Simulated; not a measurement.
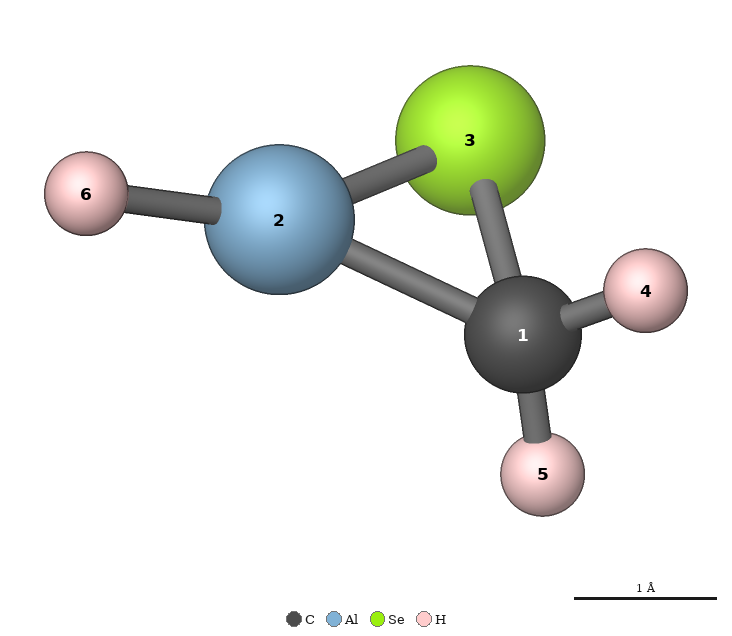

The atoms are numbered. Computed geometry: PBE0-D4/def2-TZVP optimisation. No frequency run is at hand to confirm it as a minimum.

Give the bond lengths.

```json
{"bond": "C1–Al2", "length (Å)": "1.916"}
{"bond": "C1–Se3", "length (Å)": "2.069"}
{"bond": "C1–H4", "length (Å)": "1.087"}
{"bond": "C1–H5", "length (Å)": "1.087"}
{"bond": "Al2–Se3", "length (Å)": "2.242"}
{"bond": "Al2–H6", "length (Å)": "1.569"}
```

Time and hardware: the PBE0-D4/def2-TZVP relaxation behind this (6 atoms in its input) took 24 s (wall time) on 2 threads of Arm Neoverse V1. The host was shared with other jobs. The program was a development build.
